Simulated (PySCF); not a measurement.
# C$_{4}$H$_{8}$N$_{2}$SSi: NMR shielding calculation

C$_{4}$H$_{8}$N$_{2}$SSi, computed with GIAO B97-2/6-31++G** NMR shielding, non-relativistic, gas phase (PySCF 2.14.0).

The geometry comes from this level: GFN2-xTB. It belongs to a series of runs on one base structure; here: B97-2/6-31++G**; conv 1e-07. Figures and captions count atoms from 1; the log counts them from 0 in places.

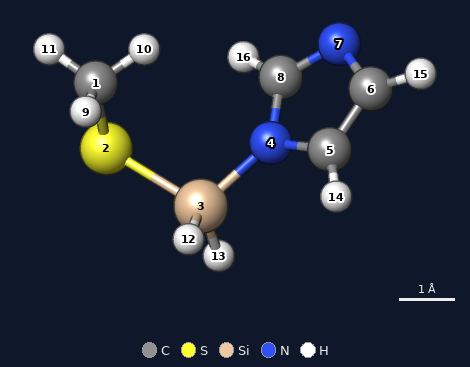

The structure (ball-and-stick view, seen on its broad side; atoms are numbered from 1 in the order of the input).

### The input
```
{"job": {"kind": "nmr", "xc": "B97-2", "basis": "6-31++G**", "pop": true, "scf": {"conv": 1e-07}}, "charge": 0, "multiplicity": 1}
C      2.506361     0.289918     0.589372
S      1.956119    -1.435999     0.816393
Si     0.341400    -1.531535    -0.577076
N     -0.794924    -0.262574    -0.175987
C     -1.674533     0.359984    -1.032309
C     -2.380712     1.254093    -0.293714
N     -1.968298     1.205118     1.006824
C     -1.041150     0.304051     1.045648
H      2.858200     0.429727    -0.428058
H      1.689081     0.969936     0.810985
H      3.320532     0.447911     1.288410
H      0.809880    -1.229633    -1.925031
H     -0.263423    -2.837811    -0.393010
H     -1.705338     0.106335    -2.071498
H     -3.153356     1.930114    -0.599772
H     -0.507437     0.009310     1.927410
```

The first line tells a small driver script what to run in PySCF; the rest is the geometry in Å.

Run on 1 CPU thread, shared host.

Launch command:
```bash
OMP_NUM_THREADS=1 python <driver script> task.json out
```

### The program's output
```
final grid: 133464 points
cycle   1  E = -954.3351512435  dE =  1.256e+00  |g| = 4.267e-01  |ddm| = 4.996e+00
cycle   2  E = -954.2612660911  dE =  7.389e-02  |g| = 6.964e-01  |ddm| = 2.966e+00
cycle   3  E = -954.3845502847  dE = -1.233e-01  |g| = 1.320e-01  |ddm| = 1.952e+00
cycle   4  E = -954.3882065001  dE = -3.656e-03  |g| = 4.661e-02  |ddm| = 2.328e-01
cycle   5  E = -954.3886870954  dE = -4.806e-04  |g| = 1.178e-02  |ddm| = 1.166e-01
cycle   6  E = -954.3887159572  dE = -2.886e-05  |g| = 4.613e-03  |ddm| = 3.571e-02
cycle   7  E = -954.3887214206  dE = -5.463e-06  |g| = 7.065e-04  |ddm| = 1.241e-02
cycle   8  E = -954.3887215447  dE = -1.241e-07  |g| = 2.690e-04  |ddm| = 3.268e-03
cycle   9  E = -954.3887215622  dE = -1.753e-08  |g| = 7.751e-05  |ddm| = 5.653e-04
converged SCF energy = -954.3887215622

GIAO shielding tensors (ppm)
atom      isotropic    diamagn.    paramagn.     s11        s22        s33       span
  0 C      183.494     255.033     -71.539    173.018    175.320    202.144     29.125
  1 S      709.117    1054.192    -345.076    618.099    664.980    844.271    226.173
  2 Si     417.266     877.950    -460.685    367.191    433.221    451.385     84.194
  3 N      112.036     337.038    -225.002     29.632    105.207    201.268    171.636
  4 C       85.784     254.942    -169.158     11.672     91.503    154.177    142.504
  5 C       70.986     261.031    -190.045      0.094     71.218    141.645    141.551
  6 N       -2.191     318.891    -321.082   -201.323    -66.072    260.823    462.146
  7 C       65.986     255.964    -189.977     -3.978     72.767    129.170    133.149
  8 H       29.914      31.541      -1.627     24.705     27.336     37.702     12.997
  9 H       29.831      32.878      -3.048     22.938     30.884     35.670     12.732
 10 H       29.895      29.924      -0.029     24.414     26.613     38.658     14.244
 11 H       26.247      30.069      -3.823     21.134     25.844     31.762     10.628
 12 H       26.313      28.859      -2.546     22.396     24.311     32.232      9.836
 13 H       25.064      30.992      -5.928     22.249     24.994     27.950      5.701
 14 H       24.482      30.221      -5.738     21.808     24.792     26.847      5.040
 15 H       24.167      33.060      -8.893     19.307     24.624     28.568      9.261
```

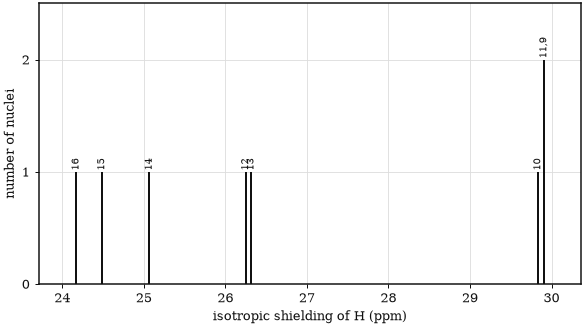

Isotropic shieldings of the hydrogen nuclei in this fixed geometry, labelled by atom number; shielding grows to the right, so chemical shift grows to the left. The least shielded is H16 (24.2 ppm), the most shielded H9 (29.9 ppm).

### Summary

```tsv
quantity	value
outcome	converged
total energy	−954.388722 hartree
HOMO	−6.58 eV
LUMO	−0.29 eV
dipole moment	3.20 D
isotropic shielding, C	66.0 to 183.5 ppm
isotropic shielding, S	709.1 ppm
isotropic shielding, Si	417.3 ppm
isotropic shielding, N	−2.2 to 112.0 ppm
isotropic shielding, H	24.2 to 29.9 ppm
wall time	34 s
peak memory	0.84 GiB
```

### Remarks

Settings noted for this run: B97-2/6-31++G**; conv 1e-07.

Hardware used: one thread of Intel Xeon Platinum 8488C. The machine was shared with other jobs.
